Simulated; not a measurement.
# 69SiO₂–12BaO–9K₂O–9ZnO (mol %) glass before and after relaxation

A 69SiO₂–12BaO–9K₂O–9ZnO (mol %) glass at 2.97 g/cm³. 89 atoms were melted at 4000 K with the pair potential of Pedone and co-workers (2006) and cooled to 300 K at 10 K/ps. After that the atoms were relaxed with PBE in the fixed cell. The plots compare the cell that the potential left with the relaxed one, as smoothed shares.

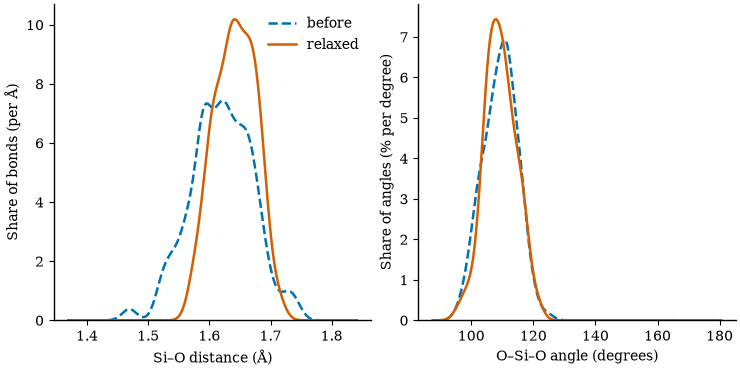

The mean Si–O bond goes from 1.620 to 1.642 Å, and its spread from 0.050 to 0.033 Å. The O–Si–O angles average 109.3° before and 109.3° after, with standard deviations of 5.4° and 5.0°. The relaxation frees 89 meV per atom; the start was a snapshot at 300 K, so about 39 meV of it is heat, and part of the first spread is thermal motion. No Si atom changes its number of O neighbours.

Unless a measurement is named, the values are calculated.

Measured cost of the runs behind these results (PBE, K6Ba4Zn3Si22O54, 89 atoms, k-mesh 1×1×1, cutoff 420 eV), all on 4 threads of Arm Neoverse V2, shared host:

| run | wall time |
| --- | --- |
| SCF and DOS | 18 s |
| relaxation of atoms | 2.3 min |
